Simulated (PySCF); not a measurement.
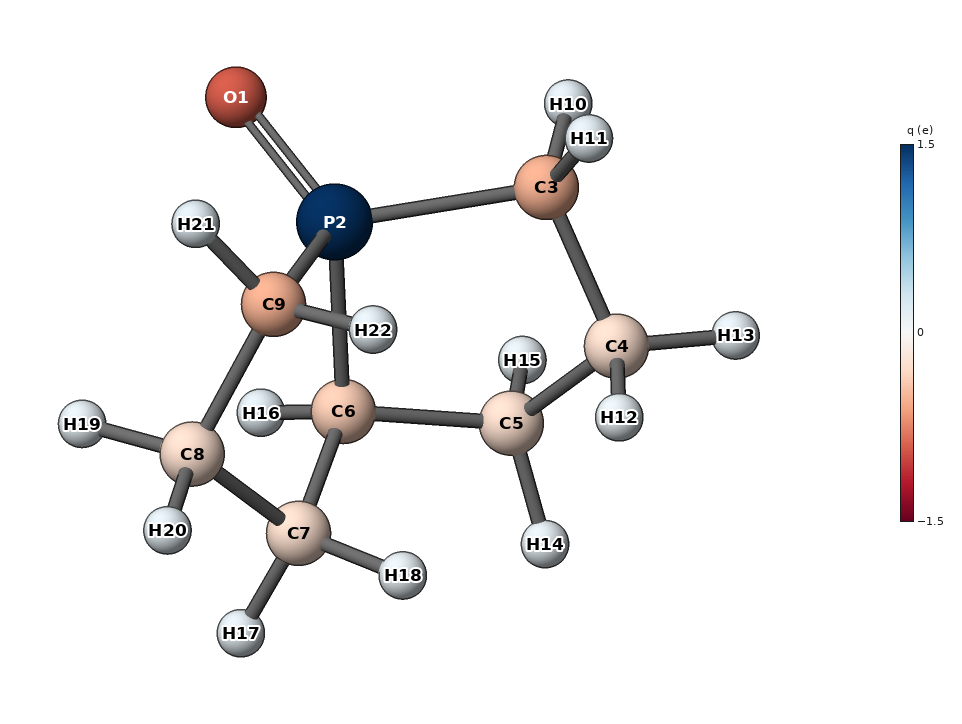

Atoms are coloured by their IAO charges. The computed structure is the end point of a GFN2-xTB optimisation. No frequency run is at hand to confirm it as a minimum. Properties computed with PBE0/pcSseg-1, gas phase (PySCF 2.14.0).

Give the IAO charges atom by atom.

| atom | value (e) |
| --- | --- |
| O1 | −0.91 |
| P2 | 1.48 |
| C3 | −0.52 |
| C4 | −0.26 |
| C5 | −0.26 |
| C6 | −0.37 |
| C7 | −0.26 |
| C8 | −0.25 |
| C9 | −0.52 |
| H10 | 0.16 |
| H11 | 0.15 |
| H12 | 0.13 |
| H13 | 0.14 |
| H14 | 0.14 |
| H15 | 0.14 |
| H16 | 0.15 |
| H17 | 0.14 |
| H18 | 0.12 |
| H19 | 0.14 |
| H20 | 0.14 |
| H21 | 0.17 |
| H22 | 0.14 |

The geometry is semi-empirical. Around P such bond lengths and angles can be off by a tenth of an ångström or more and by several degrees, and values that hang on the shape move with them.

Cost: the PBE0/pcSseg-1 NMR shielding run behind this (22 atoms in its input) took 61 s (wall time) on one thread of Arm Neoverse V1, with a peak memory of 1.1 GiB. The host was shared with other jobs.
